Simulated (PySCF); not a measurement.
C6H5BrN2 (SMILES Cn1cc(Br)c(C#N)c1)

Input file:

```
{"job": {"kind": "uv", "xc": "wB97X-D", "basis": "def2-SVPD", "nstates": 8, "ntriplets": 3}, "charge": 0, "multiplicity": 1}
C     -2.191450    -0.117820     0.158776
N     -0.770388     0.039955     0.019310
C     -0.133521     1.219353    -0.212475
C      1.215156     0.982329    -0.243530
Br     2.554587     2.271728    -0.543072
C      1.408252    -0.406694    -0.015885
C      2.628733    -1.093563     0.031735
N      3.629185    -1.652616     0.069869
C      0.144125    -0.944266     0.143753
H     -2.706958     0.588618    -0.490649
H     -2.502753     0.065138     1.190712
H     -2.478524    -1.131063    -0.118883
H     -0.663820     2.140757    -0.343682
H     -0.133302    -1.962330     0.331855
```

Command:

```sh
OMP_NUM_THREADS=1 python probes_run.py task.json out
```

Geometry: GFN2-xTB.

Computed with PySCF 2.14.0, wB97X-D/def2-SVPD, SCF density, gas phase.

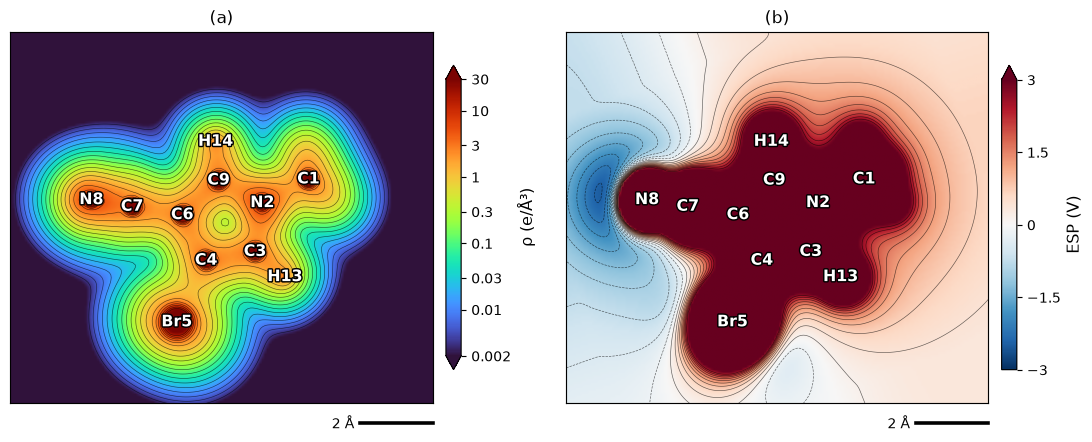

Figure 1. (a) total electron density; (b) electrostatic potential on the plane of atoms C1, N2 and C9.

What do the fields say about this system?

Answer.
- The section cuts through C, N, Br and H sites.
- C–N (1.15 Å): the density is about 3.5 e/Å³ at the midpoint.
- C–C (1.37 Å): ρ is about 2.2 e/Å³ halfway.
- C–Br (1.88 Å): ρ at the midpoint is about 1.1 e/Å³.
- C–H (1.07 Å): the density is about 2 e/Å³ at the midpoint.
- C–C (1.42 Å): the density is about 1.9 e/Å³ at the midpoint.
- In this plane, outside the dense part of the molecule, the potential is most negative (−2.5 V) near N8.

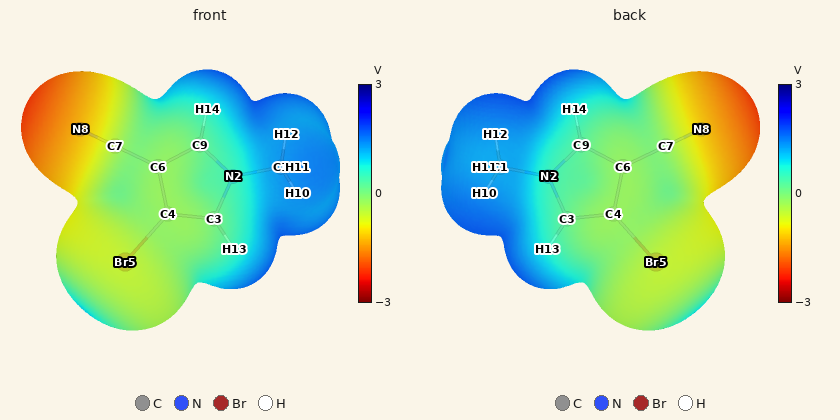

Figure 2. The electrostatic potential painted on the density surface at 0.002 e/bohr³, seen from the front and from behind; the colour scale runs from red (negative) to blue (positive).

Describe the electrostatic potential map.

Answer. The most negative region (about −2.1 V, or −48 kcal/mol for a unit charge) lies over N8, the most positive (about +1.7 V, or +39 kcal/mol for a unit charge) over H10, H12 and H14. Br5 shows a σ-hole: about +0.9 V, or +21 kcal/mol for a unit charge at the tip opposite its bond, against about −0.5 V, or −12 kcal/mol for a unit charge on its flanks. N8 is a likely acceptor of a hydrogen bond.

Timing: the TDDFT wB97X-D/def2-SVPD run behind this (14 atoms in its input) took 76 s of wall time on one thread of Arm Neoverse V1, with a peak memory of 1.1 GiB. The host was shared with other jobs.
